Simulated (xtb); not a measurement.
**GFN1-xTB run of CH4O3Se (SMILES CO[SeH](=O)=O)**

Aim: the vertical ionisation energy of CH4O3Se at GFN1-xTB, from 2 runs. 

Program for the calculation: xtb 6.7.1.

9 further runs of the same task are left out: 9 set aside as unsound or not needed.

## Step 1: Starting point

CH4O3Se: 9 atoms, total charge 0, spin state singlet. As SMILES, `CO[SeH](=O)=O`. Geometry: a GFN2-xTB relaxation, a rough one for these elements and not checked as a minimum. This is one conformer, not always the lowest.

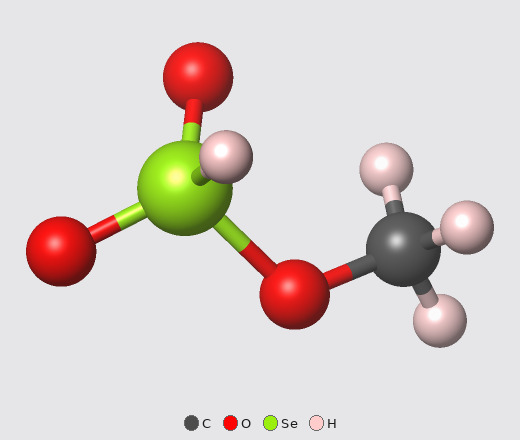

Viewed from a chosen angle; carbon dark grey, oxygen red, selenium green, hydrogen pink.

## Step 2: Energy and gradient at GFN1-xTB

File xtb.inp:

```
$chrg 0
$spin 0
$end
```

File struc.tmol:

```
$coord
      1.943186476691      1.493828501517      0.747745730253  c
      1.368860912895     -0.928592520380     -0.248461190866  o
     -1.834924067012     -1.585158965120     -0.846899660012  se
     -2.007078116965     -3.791640982755     -2.763592176436  o
     -3.185095588534      0.945052034925     -1.523364920845  o
      3.879645528379      1.905032906235      0.180676714775  h
      0.671514178386      2.923387417535     -0.027590001420  h
      1.805633312080      1.484001925669      2.807377130744  h
     -2.641742635921     -2.445910317626      1.674108373806  h
$end
```

The run is started by

```bash
$ xtb -I xtb.inp --json --gfn 1 --grad -- struc.tmol > out.txt
```

Standard output:

```text
* xtb version 6.7.1
[...]
          :  # basis functions                  34          :
[...]
          :  # electrons                        32          :
[...]
          :  Hamiltonian                  GFN1-xTB          :
[...]
          :  net charge                          0          :
          :  unpaired electrons                  0          :
[...]
   *** convergence criteria satisfied after 11 iterations ***
[...]
         ::                     SUMMARY                     ::
         :::::::::::::::::::::::::::::::::::::::::::::::::::::
         :: total energy             -21.568631158929 Eh    ::
         :: gradient norm              0.029633700685 Eh/a0 ::
         :: HOMO-LUMO gap              5.862068999905 eV    ::
         ::.................................................::
         :: SCC energy               -21.667875456209 Eh    ::
         :: -> electrostatic           0.115874036282 Eh    ::
         :: repulsion energy           0.102025505947 Eh    ::
         :: dispersion energy         -0.002781208667 Eh    ::
         :: halogen bond corr.         0.000000000000 Eh    ::
         :: add. restraining           0.000000000000 Eh    ::
         :: total charge               0.000000000000 e     ::
         :::::::::::::::::::::::::::::::::::::::::::::::::::::
[...]
        16        2.0000           -0.5101983             -13.8832 (HOMO)
        17                         -0.2947712              -8.0211 (LUMO)
[...]
     #   Z sym  total        # sym  WBO       # sym  WBO       # sym  WBO
 ---------------------------------------------------------------------------
     1   6 c    3.882 --     8 h    0.984     7 h    0.979     6 h    0.973
                             2 o    0.919
     2   8 o    2.209 --     3 se   0.986     1 c    0.919     5 o    0.121
     3  34 se   5.043 --     4 o    1.702     5 o    1.655     2 o    0.986
                             9 h    0.675
     4   8 o    2.129 --     3 se   1.702     5 o    0.192     9 h    0.118
     5   8 o    2.099 --     3 se   1.655     4 o    0.192     2 o    0.121
                             9 h    0.112
     6   1 h    1.012 --     1 c    0.973
     7   1 h    1.008 --     1 c    0.979
     8   1 h    1.009 --     1 c    0.984
     9   1 h    0.969 --     3 se   0.675     4 o    0.118     5 o    0.112
 ---------------------------------------------------------------------------
[...]
          | TOTAL ENERGY              -21.568631158929 Eh   |
          | GRADIENT NORM               0.029633700685 Eh/α |
          | HOMO-LUMO GAP               5.862068999905 eV   |
           -------------------------------------------------
[...]
```

Standard error:

```text
normal termination of xtb
```

Wall time 0.026 s (1 thread of Intel Xeon 6975P-C (Granite Rapids), shared host).

## Step 3: The doublet cation

File mol.xyz:

```xyz
9

C      1.02829000     0.79050000     0.39569000
O      0.72437000    -0.49139000    -0.13148000
Se    -0.97100000    -0.83883000    -0.44816000
O     -1.06210000    -2.00645000    -1.46243000
O     -1.68548000     0.50010000    -0.80613000
H      2.05302000     1.00810000     0.09561000
H      0.35535000     1.54699000    -0.01460000
H      0.95550000     0.78530000     1.48560000
H     -1.39795000    -1.29432000     0.88590000
```

The run is started by

```bash
$ xtb mol.xyz --gfn 1 --chrg 1 --uhf 1 --json --grad > out.txt
```

Standard output:

```text
* xtb version 6.7.1
[...]
          :  # basis functions                  34          :
[...]
          :  # electrons                        31          :
[...]
          :  Hamiltonian                  GFN1-xTB          :
[...]
          :  net charge                          1          :
          :  unpaired electrons                  1          :
[...]
   *** convergence criteria satisfied after 15 iterations ***
[...]
         ::                     SUMMARY                     ::
         :::::::::::::::::::::::::::::::::::::::::::::::::::::
         :: total energy             -20.935599739646 Eh    ::
         :: gradient norm              0.090955860280 Eh/a0 ::
         :: HOMO-LUMO gap              6.039920203866 eV    ::
         ::.................................................::
         :: SCC energy               -21.034844036929 Eh    ::
         :: -> electrostatic           0.224871280798 Eh    ::
         :: repulsion energy           0.102025505950 Eh    ::
         :: dispersion energy         -0.002781208667 Eh    ::
         :: halogen bond corr.         0.000000000000 Eh    ::
         :: add. restraining           0.000000000000 Eh    ::
         :: total charge               1.000000000000 e     ::
         :::::::::::::::::::::::::::::::::::::::::::::::::::::
[...]
        16        1.0134           -0.7532430             -20.4968 (HOMO)
        17                         -0.5312800             -14.4569 (LUMO)
[...]
     #   Z sym  total        # sym  WBO       # sym  WBO       # sym  WBO
 ---------------------------------------------------------------------------
     1   6 C    3.806 --     2 O    1.044     7 H    0.953     6 H    0.834
                             8 H    0.821
     2   8 O    2.373 --     1 C    1.044     3 Se   0.909     5 O    0.158
                             4 O    0.134
     3  34 Se   4.953 --     4 O    1.742     5 O    1.680     2 O    0.909
                             9 H    0.555
     4   8 O    2.277 --     3 Se   1.742     5 O    0.225     2 O    0.134
     5   8 O    2.231 --     3 Se   1.680     4 O    0.225     2 O    0.158
     6   1 H    0.959 --     1 C    0.834
     7   1 H    0.984 --     1 C    0.953
     8   1 H    0.956 --     1 C    0.821
     9   1 H    0.857 --     3 Se   0.555
 ---------------------------------------------------------------------------
[...]
          | TOTAL ENERGY              -20.935599739646 Eh   |
          | GRADIENT NORM               0.090955860280 Eh/α |
          | HOMO-LUMO GAP               6.039920203866 eV   |
           -------------------------------------------------
[...]
```

Standard error:

```text
normal termination of xtb
```

Wall time 0.03 s (1 thread of Intel Xeon 6975P-C (Granite Rapids), shared host).

## Step 4: Results

At GFN1-xTB:

| quantity | value |
| --- | --- |
| singlet CH4O3Se: total energy | -21.56863 Eh |
| singlet CH4O3Se: dipole moment | 5.47 D |
| singlet CH4O3Se: HOMO energy | -13.88 eV |
| singlet CH4O3Se: LUMO energy | -8.02 eV |
| singlet CH4O3Se: HOMO–LUMO gap | 5.86 eV |
| singlet CH4O3Se: dispersion energy | -7.30 kJ/mol |
| singlet CH4O3Se: largest force on an atom | 0.897 eV/Å |
| doublet cation: total energy | -20.93560 Eh |
| doublet cation: HOMO energy (partly filled) | -20.50 eV |
| doublet cation: LUMO energy | -14.46 eV |
| doublet cation: dispersion energy | -7.30 kJ/mol |
| doublet cation: largest force on an atom | 2.560 eV/Å |
| vertical ionisation energy (to the doublet cation) | 17.226 eV |

In words: The vertical ionisation energy comes to 17.23 eV (397 kcal/mol). The largest force (singlet CH4O3Se) is 0.90 eV/Å: the shape isn't a stationary point for this species at this level. xTB total energies overstate such differences by several eV unless an empirical shift is taken off; none is applied here. Mulliken charges (doublet cation) run from -0.26 on O5 to +0.66 on Se3.
